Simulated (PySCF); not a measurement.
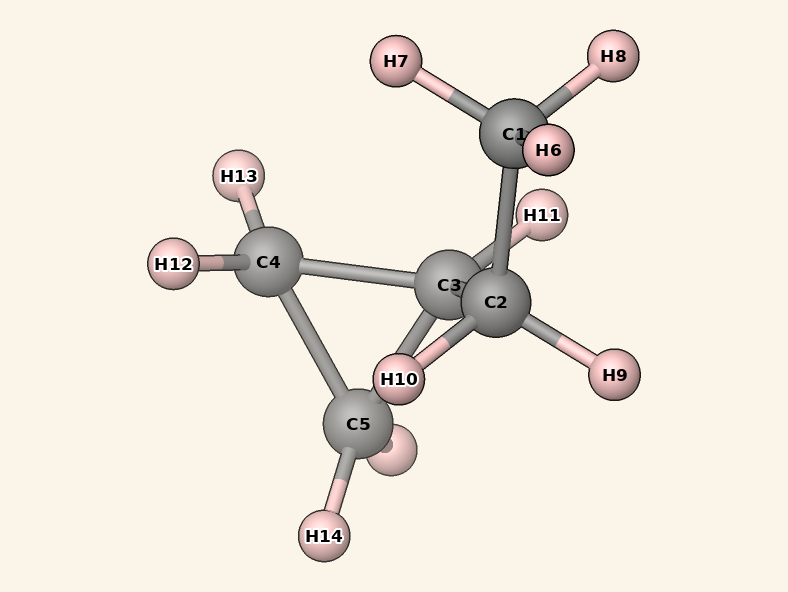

C3 lies behind C2. The molecule seen a little off the C2–C3 bond, C2 in front. Atoms fade into the background with distance from the viewer. The geometry was computed by an optimisation with PBE0-D3(BJ)/def2-SVP. No frequency run is at hand to confirm it as a minimum.

### What is the torsion angle C1–C2–C3–C4? The sign is positive where the front bond must turn clockwise to cover the back bond.

−84°, about perpendicular.

The PBE0-D3(BJ)/def2-SVP geometry optimisation behind this (15 atoms in its input) took 58 s on one thread of Intel Xeon 6975P-C, with a peak memory of 0.47 GiB. The host was shared with other jobs, which can slow a run.
